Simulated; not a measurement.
# Li on Pb(111): the work function

The potential energy of an electron, averaged over planes parallel to the surface, for a clean slab of Pb(111) and one with Li on its upper face (PBE). Zero is each slab's Fermi level.

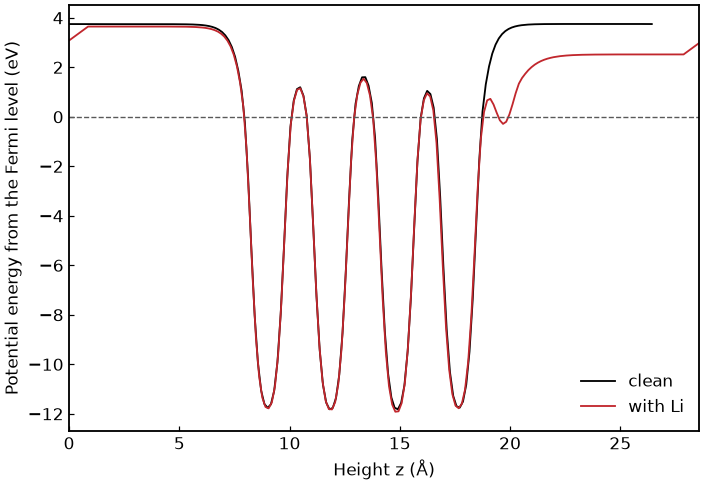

There is one Li atom to 21.2 Å² of surface. Li lowers the work function of the covered face from 3.75 to 2.52 eV; the bare lower face of the same slab stays at 3.64 eV. A drop means that the layer carries a dipole with its positive end outwards, of 0.14 e Å for each adsorbate. The slopes at the cell's edges are the counter-step of the dipole correction.

Values given without a source come from calculations.

Measured cost of the runs behind these results (PBE, cutoff 420 eV), all on 4 threads of Arm Neoverse V1, shared host:

| run | formula | atoms | k-mesh | wall time |
| --- | --- | --- | --- | --- |
| relaxation of atoms | Pb | 4 | 10×10×1 | 9.6 s |
| relaxation of atoms and DOS | LiPb8 | 18 | 5×5×1 | 4.2 min |
